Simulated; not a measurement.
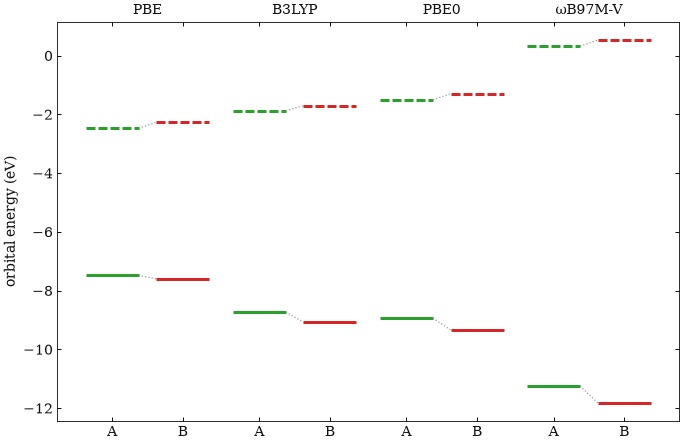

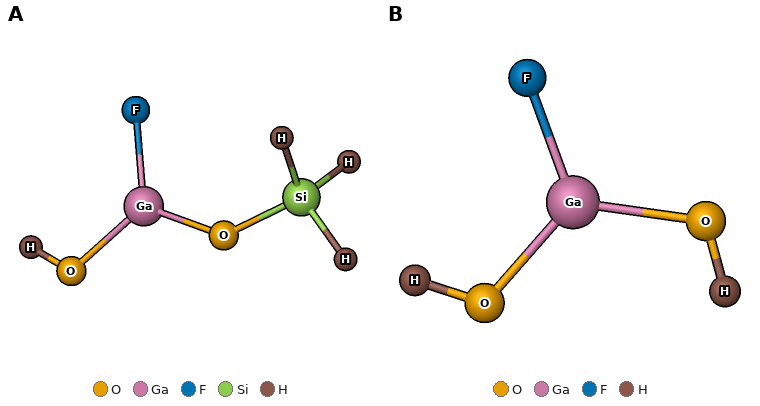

One change: A, GaSiH₄O₂F (SMILES [OH][Ga]([F])[O][SiH3]), becomes B, GaH₂O₂F (SMILES [OH][Ga]([OH])[F]). SiH₃ on O is replaced by H. HOMO (solid) and LUMO (dashed) computed in def2-TZVPP at PBE0-D4/def2-TZVP geometries, both minima by their frequencies, gas phase. Empty levels above zero depend strongly on the basis.

Q: What does the change do to HOMO and LUMO?

A: PBE: the HOMO falls by 0.13 eV, the LUMO rises by 0.21 eV, and the separation goes from 5.00 to 5.33 eV. B3LYP: the HOMO falls by 0.34 eV, the LUMO rises by 0.17 eV, and the separation goes from 6.86 to 7.37 eV. PBE0: the HOMO falls by 0.41 eV, the LUMO rises by 0.20 eV, and the separation goes from 7.44 to 8.04 eV. ωB97M-V: the HOMO falls by 0.58 eV, the LUMO rises by 0.21 eV, and the separation goes from 11.57 to 12.35 eV.

Q: Do the functionals agree on the effect?

A: They agree on the direction for both levels; the HOMO shift lies between −0.58 and −0.13 eV and the LUMO shift between 0.17 and 0.21 eV, while the separations themselves differ by up to 7.0 eV between functionals.

Known limits of this run: one conformer of each flexible molecule.
